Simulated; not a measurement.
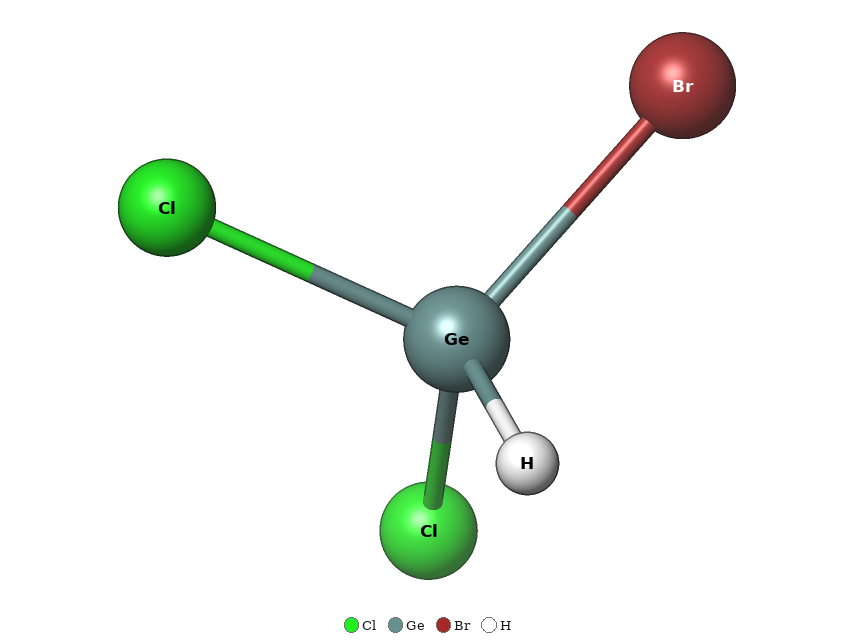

The picture shows a molecular structure as a ball-and-stick model.

The computed structure is the end point of a PBE0-D4/def2-TZVP optimisation.

> Give the formula.

BrCl2GeH, 5 atoms: 1 bromine, 2 chlorine, 1 germanium and 1 hydrogen.

> How many sets of symmetry-equivalent atoms are there?

4: 2 Cl, 1 Ge, 1 Br, 1 H.

More results for the same structure follow; atom numbers are the same in all pictures, views and colours differ.

## Vibrations

Harmonic vibrations computed with RKS PBE0-D4/def2-TZVP at a stationary point of the same level.

> List the wavenumbers.

9 modes: 116, 132, 166, 317, 432, 449, 694, 701, 2204 cm⁻¹.

## Levels of theory compared

Program: an electronic-structure code.

Compare HOMO energy (eV), dipole (D) at these levels: B3LYP-D4/def2-TZVPP; PBE-D4/def2-TZVPP; r2SCAN-D4/def2-TZVPP; ωB97M-V/def2-TZVPP.

| level | HOMO energy (eV) | dipole (D) |
| --- | --- | --- |
| B3LYP-D4/def2-TZVPP | −8.65 | 1.33 |
| PBE-D4/def2-TZVPP | −7.61 | 1.26 |
| r2SCAN-D4/def2-TZVPP | −7.98 | 1.33 |
| ωB97M-V/def2-TZVPP | −11.16 | 1.36 |

## Charges

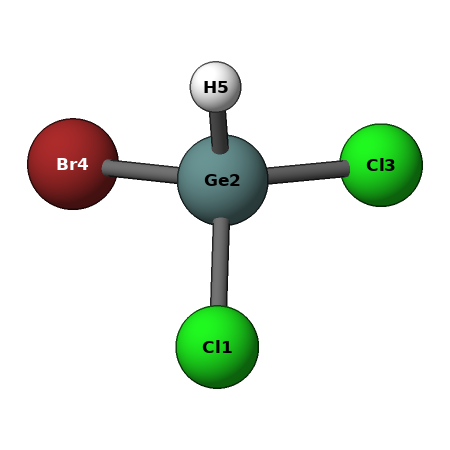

The questions are on Mulliken charges. Properties computed with RKS ωB97M-V/def2-TZVPP.

> Which atom carries the highest charge (most positive or least negative)?

Ge2 (0.59 e).

> And the lowest?

Cl1, Cl3 (−0.23 e).

Give the Mulliken charges atom by atom.

| atom | value (e) |
| --- | --- |
| Cl1 | −0.23 |
| Ge2 | 0.59 |
| Cl3 | −0.23 |
| Br4 | −0.21 |
| H5 | 0.08 |

Mulliken values depend strongly on the basis set and can even reverse the polarity of a bond.

Wall times with 5 atoms in the input: PBE-D4/def2-TZVPP single point, 2.1 s; B3LYP-D4/def2-TZVPP single point, 4.4 s; r2SCAN-D4/def2-TZVPP single point, 4.6 s; wB97M-V/def2-TZVPP single point, 11 s; PBE0-D4/def2-TZVP relaxation, 19 s; PBE0-D4/def2-TZVP vibrational analysis, 88 s. They ran on 4 threads (processor not recorded). This isn't a like-for-like benchmark. The program was a development build.
